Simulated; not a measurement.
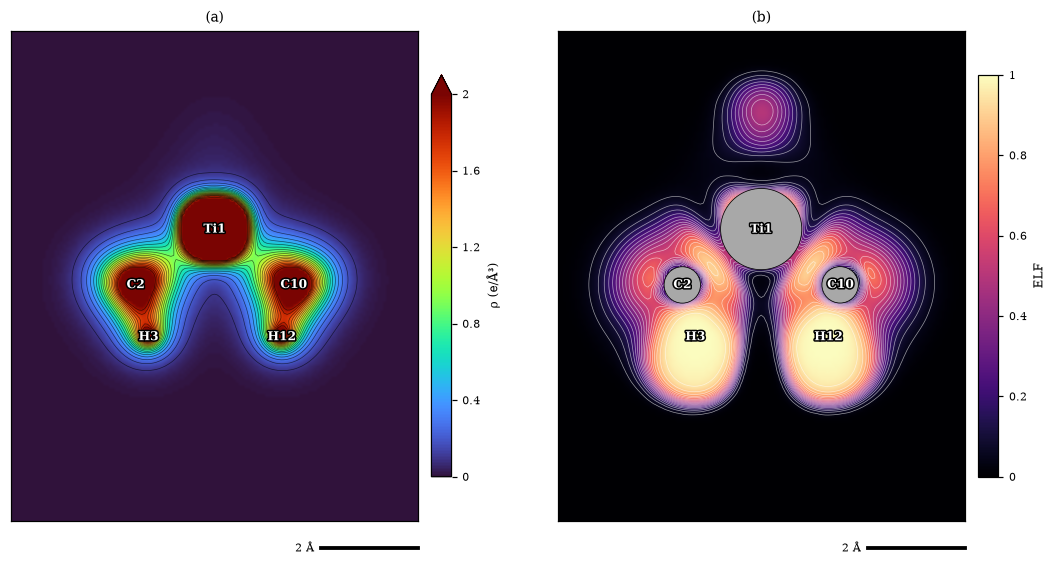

The picture shows: C$_{3}$H$_{9}$Ti (TiMe3) (charge +1). (a) total electron density; (b) ELF on the plane of atoms C2, Ti1 and C10. Grey discs cover the atomic cores in the ELF map.

Geometry: PBE-D4/def2-SVP.

The calculation used an electronic-structure code, RKS PBE0-D4/def2-TZVP.

The calculation's input:

```
crystal:
  periodic: [false, false, false]
  atoms:
    - {symbol: Ti, position_ang: [0.000774, -0.004023, -0.670501]}
    - {symbol: C, position_ang: [1.886877, 0.030570, -0.000677]}
    - {symbol: H, position_ang: [2.138478, -0.889375, 0.569027]}
    - {symbol: H, position_ang: [2.094659, 0.937716, 0.606049]}
    - {symbol: H, position_ang: [2.493100, 0.064892, -0.941201]}
    - {symbol: C, position_ang: [-0.970153, 1.618663, -0.013683]}
    - {symbol: H, position_ang: [-1.862658, 1.350925, 0.591230]}
    - {symbol: H, position_ang: [-1.297805, 2.122177, -0.958345]}
    - {symbol: H, position_ang: [-0.299523, 2.297946, 0.554669]}
    - {symbol: C, position_ang: [-0.916914, -1.649519, 0.005791]}
    - {symbol: H, position_ang: [-1.841548, -1.402686, 0.569982]}
    - {symbol: H, position_ang: [-0.238310, -2.279415, 0.619740]}
    - {symbol: H, position_ang: [-1.186966, -2.197872, -0.932083]}
basis:
  gaussian: {orbitals: def2-TZVP, initial_orbitals: start.molden}
total_charge: 1
hamiltonian: {xc: pbe0, dispersion: d4}
scf: {omitted_lower_state_checks: [starts]}
output: {orbitals: {seedname: orbitals}}
```

Run with:

```sh
dft run in.yaml --threads 4 --pin off --events-out ev --progress --plain --max-ram 4787MiB
```

What do the fields say about this system?

Answer.
- The plane passes through Ti, C and H nuclei.
- C–Ti (2.00 Å): ρ at the midpoint is about 0.92 e/Å³; the ELF peaks at about 0.90 in the valence shell of C, 0.7 Å from its nucleus, and is about 0.65 at the midpoint.
- C–H (1.11 Å): ρ at the midpoint is about 1.9 e/Å³; the ELF climbs to about 1 towards the hydrogen, as it does in any bond to H; a covalent bond by its length.

Time and hardware: the PBE0-D4/def2-TZVP single point behind this (13 atoms in its input) took 2.7 s on 4 threads of Arm Neoverse V1. The host was shared with other jobs. The program was a development build.
